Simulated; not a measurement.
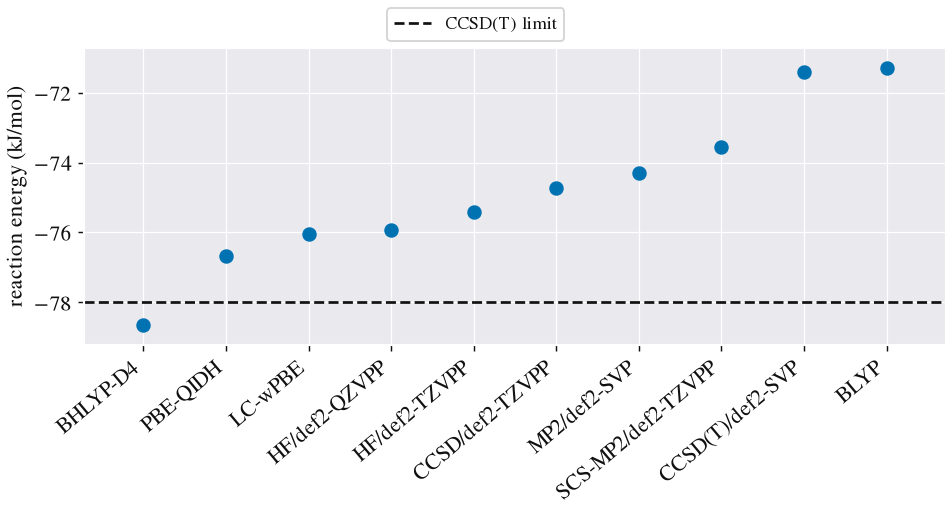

Electronic reaction energy of SnSi₂H₈ ([SiH3][SiH2][SnH3]) + SiAsNH₆ (N[AsH][SiH3]) → SnSi₂NH₉ (N[SiH]([SiH3])[SnH3]) + SiAsH₅ ([SiH3][AsH2]) (SMILES in brackets) at several levels (functionals in def2-TZVPP unless a basis is named), isolated molecules at PBE0-D4 triple-zeta geometries, minima by their frequencies, no zero-point or thermal terms. The line is frozen-core CCSD(T) at the basis limit (MP2 extrapolated from triple and quadruple zeta, plus CCSD(T) less MP2 in a smaller set). PBE-QIDH holds a correlation term that converges slowly with the basis, so part of the distance to the limit is basis error. No dispersion term is added to PBE-QIDH, LC-wPBE and BLYP. The distance of CCSD/def2-TZVPP, MP2/def2-SVP, SCS-MP2/def2-TZVPP and CCSD(T)/def2-SVP to the limit includes basis error. Core potentials past Kr. The limit lies 4.2 kJ/mol from CCSD(T)/def2-TZVPP, so the line itself is uncertain by a part of that.

**What range do the values span, the line included?**

From −78.6 kJ/mol (BHLYP-D4) to −71.3 kJ/mol (BLYP).

**Give the values.**

| level | kJ/mol | less CCSD(T) limit |
| --- | --- | --- |
| BHLYP-D4 | −78.6 | −0.7 |
| PBE-QIDH | −76.7 | 1.3 |
| LC-wPBE | −76.0 | 1.9 |
| HF/def2-QZVPP | −75.9 | 2.0 |
| HF/def2-TZVPP | −75.4 | 2.6 |
| CCSD/def2-TZVPP | −74.7 | 3.3 |
| MP2/def2-SVP | −74.3 | 3.7 |
| SCS-MP2/def2-TZVPP | −73.6 | 4.4 |
| CCSD(T)/def2-SVP | −71.4 | 6.6 |
| BLYP | −71.3 | 6.7 |
| CCSD(T) limit | −78.0 | 0.0 |

Known limits of this run: no scalar relativity up to krypton; outer-core shells are correlated without core-valence functions, which makes the correlated values less sure; spin-orbit coupling is left out, and with Sn it can shift these values.
